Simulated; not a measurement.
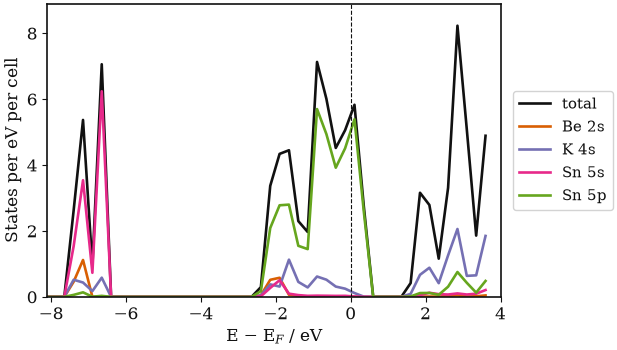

Density of states. Energies are counted from the Fermi level. The partial curves are projected on Löwdin-orthogonalised atomic shells; they sum to less than the total at higher energies, where shells without a projector contribute.

Calculation on K$_{4}$BeSn$_{2}$, space group R-3m, 7 atoms in the cell, a structure borrowed from another compound; a = 5.70 Å, b = 5.70 Å, c = 9.24 Å, α = 107.97°, β = 107.97°, γ = 60.00°.

Computed with an electronic-structure code: DFT with r2SCAN, PAW plane waves, no spin polarisation, 7×7×4 k mesh, 500 eV cutoff, Fermi-Dirac smearing of 0.1 eV.

> Metal or insulator, and how many states lie at the Fermi level?

It is a metal. The density of states at the Fermi level is about 5.4 per eV and cell (mean within 0.25 eV), or 0.78 per atom.

> What carries the states at the Fermi level?

By projected weight, the states within 0.3 eV of the Fermi level are Sn 5p almost alone.

The structure was built from a prototype or by substitution, so it need not be a known phase. The atoms aren't at rest in this cell (largest force 2.5 eV/Å), so the relaxed material can differ. The cell is at 6 GPa in this functional.

The run behind this (7 atoms in its input) took 96 s (wall time) on one thread (processor not recorded). The program was a development build.
